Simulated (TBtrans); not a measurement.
# Eigenchannels: CO in line between two Pb chains

The transmission of CO in line between two Pb chains is taken apart here into eigenchannels, independent ways through the junction (PBE in SIESTA and TBtrans, DZP basis). They are numbered by size at each energy, so that one number can stand for different waves at different energies. Spin–orbit coupling is left out, which changes the bands of Pb strongly. Both spins are treated alike.

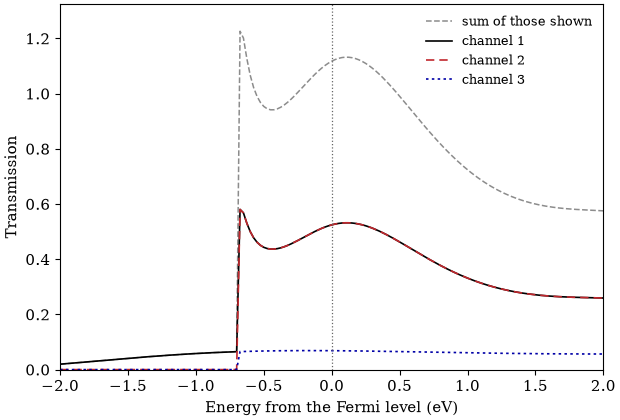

At the Fermi level channel 1, channel 2 and channel 3 pass 0.52, 0.52 and 0.07 of an electron wave for each spin. In this window channel 2 passes more than a tenth only from −0.68 eV on. The leads are straight, evenly spaced chains, which a free chain of such atoms needn't be.

Unless a measurement is named, the values are calculated.

Cost of the run (TBtrans, transmission, PBE, Pb10CO, 12 atoms, k-mesh 1×1×2, basis DZP, transverse mesh 1×1): 1.4 s of wall time on 4 MPI ranks of Arm Neoverse V2, shared host. The earlier runs whose files it reads are not counted.
